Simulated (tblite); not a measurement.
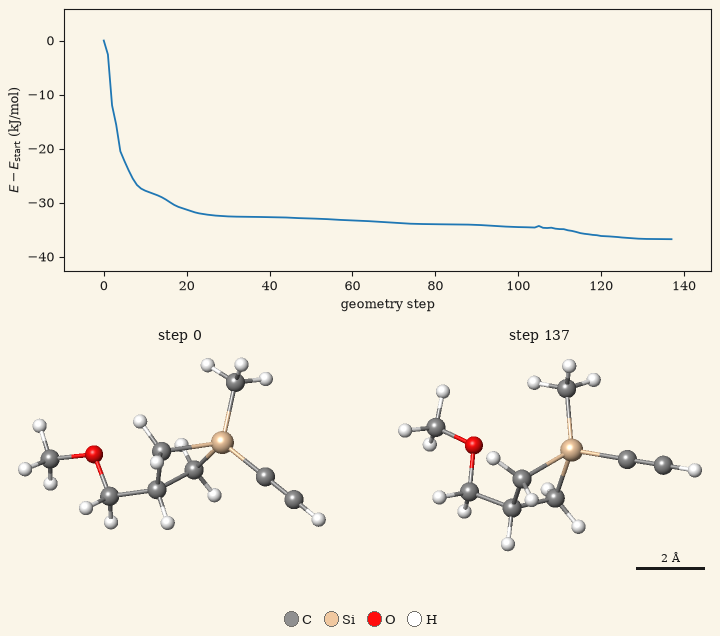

First and last geometry of a relaxation of C$_{8}$H$_{14}$OSi, with the history of the run. A ball-and-stick model, seen at a tilt.

The calculation used tblite, GFN2-xTB geometry optimisation, gas phase. 

Q: What do the curves and the structures tell?

A: It converged. Over 137 geometry steps the energy falls by 36.8 kJ/mol. The largest move after the best rigid fit is that of an H atom, 1.66 Å. By element the largest moves are H 1.66 Å, C 1.21 Å, O 0.67 Å, Si 0.39 Å. Some distances before and after: C–Si 1.834 → 1.895 Å, C–C 1.576 → 1.543 Å, C–Si 1.830 → 1.858 Å, C–O 1.422 → 1.399 Å. Bond angles that change, for instance: C–Si–C 112.1° → 120.0°, C–Si–C 117.5° → 109.9°, Si–C–H 113.1° → 118.2°. Among other motions, torsion angles change about C–C by about 45°, C–C by about 45°, C–Si by about 30°. Cost: 2.2 s on 1 thread of Intel(R) Xeon(R) Processor @ 2.70GHz, with other jobs on the host.
